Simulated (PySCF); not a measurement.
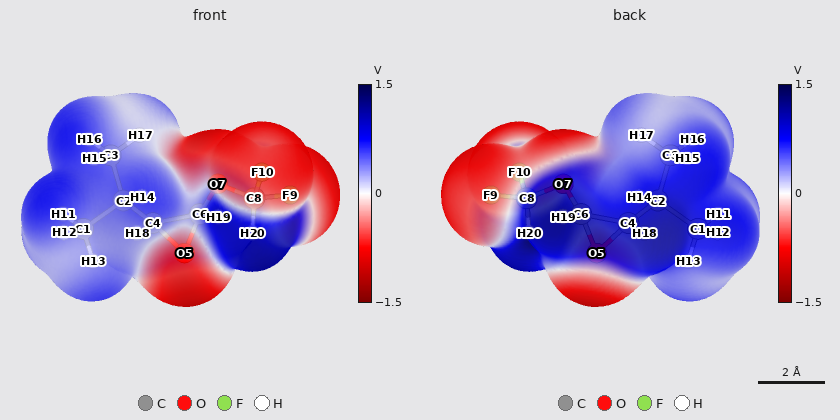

The picture shows: C$_{6}$H$_{10}$F$_{2}$O$_{2}$. The electrostatic potential painted on the density surface at 0.002 e/bohr³, seen from the front and from behind; the colour scale runs from red (negative) to blue (positive).

Geometry: GFN2-xTB.

All numbers below come from PBE0/pcSseg-1, SCF density, gas phase, non-relativistic in PySCF 2.14.0.

```yaml
atoms:
  - { symbol: C, position_ang: [-2.2083, -0.6121, 0.9388] }
  - { symbol: C, position_ang: [-0.9349, 0.1212, 0.5224] }
  - { symbol: C, position_ang: [-1.1411, 1.6342, 0.5007] }
  - { symbol: C, position_ang: [-0.5047, -0.3414, -0.8527] }
  - { symbol: O, position_ang: [0.3265, -1.4749, -0.9574] }
  - { symbol: C, position_ang: [0.8911, -0.2577, -1.2894] }
  - { symbol: O, position_ang: [1.8347, 0.2678, -0.4055] }
  - { symbol: C, position_ang: [2.9547, -0.4888, -0.2775] }
  - { symbol: F, position_ang: [3.7973, -0.2982, -1.3257] }
  - { symbol: F, position_ang: [3.6150, -0.0828, 0.8110] }
  - { symbol: H, position_ang: [-2.4911, -0.3247, 1.9480] }
  - { symbol: H, position_ang: [-3.0266, -0.3639, 0.2662] }
  - { symbol: H, position_ang: [-2.0512, -1.6874, 0.9130] }
  - { symbol: H, position_ang: [-0.1343, -0.1213, 1.2271] }
  - { symbol: H, position_ang: [-1.8906, 1.9054, -0.2398] }
  - { symbol: H, position_ang: [-1.4782, 1.9762, 1.4754] }
  - { symbol: H, position_ang: [-0.2090, 2.1369, 0.2571] }
  - { symbol: H, position_ang: [-1.2670, -0.2802, -1.6269] }
  - { symbol: H, position_ang: [1.1563, -0.1244, -2.3367] }
  - { symbol: H, position_ang: [2.7562, -1.5735, -0.2021] }
```

> Describe the electrostatic potential map.

The most negative region (about −1.0 V) lies over O5, the most positive (about +1.2 V) over C6, C8, H19 and H20. O5 is a likely acceptor of a hydrogen bond.

> What dipole moment does the calculation give?

Its dipole moment is 2.60 D.

Time and hardware: the PBE0/pcSseg-1 NMR shielding run behind this (20 atoms in its input) took 54 s of wall time on one thread of Arm Neoverse V1, with a peak memory of 1 GiB. The host was shared with other jobs, which can slow a run.
